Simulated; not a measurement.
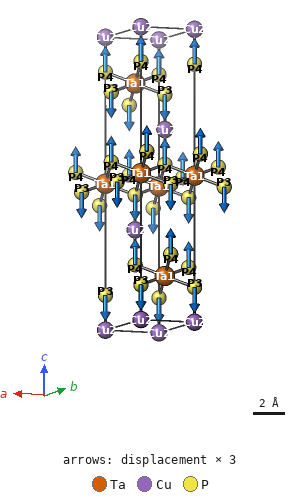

This is a relaxation of a crystal of TaCuP2 (a generated structure, set up in R-3m) (coarse preliminary run). The starting structure is drawn; blue arrows show the displacements (the part carried along by the change of the cell is left out), magnified 3 times.

A ball-and-stick model of the conventional cell (3 times the calculation's cell), seen from a free direction. Lengths and directions refer to the drawn axes.

Theory: DFT PBE, scalar-relativistic, plane waves, PAW.

Input
```yaml
crystal:
  lattice:
    - [1.7714172762, 1.0227282413, 6.5667461081]
    - [-1.7714172762, 1.0227282413, 6.5667461081]
    - [0.0, -2.0454564826, 6.5667461081]
  atoms:
    - { symbol: Ta, position: [0.5, 0.5, 0.5] }
    - { symbol: Cu, position: [0.0, 0.0, 0.0] }
    - { symbol: P, position: [0.119, 0.119, 0.119] }
    - { symbol: P, position: [0.881, 0.881, 0.881] }
basis:
  ecutwfc: 420
kpoints:
  mp_grid: { grid: [6, 6, 6] }
hamiltonian:
  xc: pbe
scf:
  occupations: { method: gaussian, width: 0.1 }
output:
  forces: true
  stress: true
  eigenvalues: true
relax:
  adjacent_minimum: "off"
  f_tol: 0.05
  max_steps: 80
  cell: { stress_tol: 0.5 }
```

Launched with:
```bash
dft run input.yaml --threads 1 --pin off --max-ram 2560MiB --backend cpu --events-out ev --progress --plain --runs-dir out
```

**Which element moves most?**

Phosphorus: up to 0.59 Å, against 0.00 Å for tantalum.

**Describe the change and its energy.**

Over 8 accepted moves (10 points after the start) the energy falls by 1206 meV per atom. Largest force component: 8.2 eV/Å at the start, 0.0042 eV/Å at the end. Pressure: 38.81 GPa at the start and 0.02 GPa at the end. At 2 points the geometry stayed and the basis and grid were re-selected for the new cell (energy shift of 7.3 meV per atom at most each time). The largest moves relative to the cell, 0.59 Å, are those of P3 and P4. P4 goes along +c. Ta and Cu stay in place. The drawn cell changes as follows: a = b 3.543 → 3.204 Å (−9.6 %), c 19.700 → 23.561 Å (+19.6 %); the volume changes by −2.2 %. Near-neighbour distances that change, for instance: P3–P4 2.777 → 3.891 Å, Ta1–Ta1 3.543 → 3.204 Å, Ta1–P3 2.251 → 2.520 Å, Cu2–P3 2.344 → 2.215 Å. Among the angles between lasting bonds that change: Ta1–P4–Ta1 103.8° → 78.9°, P3–Ta1–P4 76.2° → 101.1°, P3–Ta1–P3 103.8° → 78.9°. The space group stays R-3m (No. 166).

The PBE cell relaxation behind this (4 atoms in its input) took 79 s of wall time on one thread of Arm Neoverse N1, with a peak memory of 0.38 GiB. The host was shared, and the program was a development build.
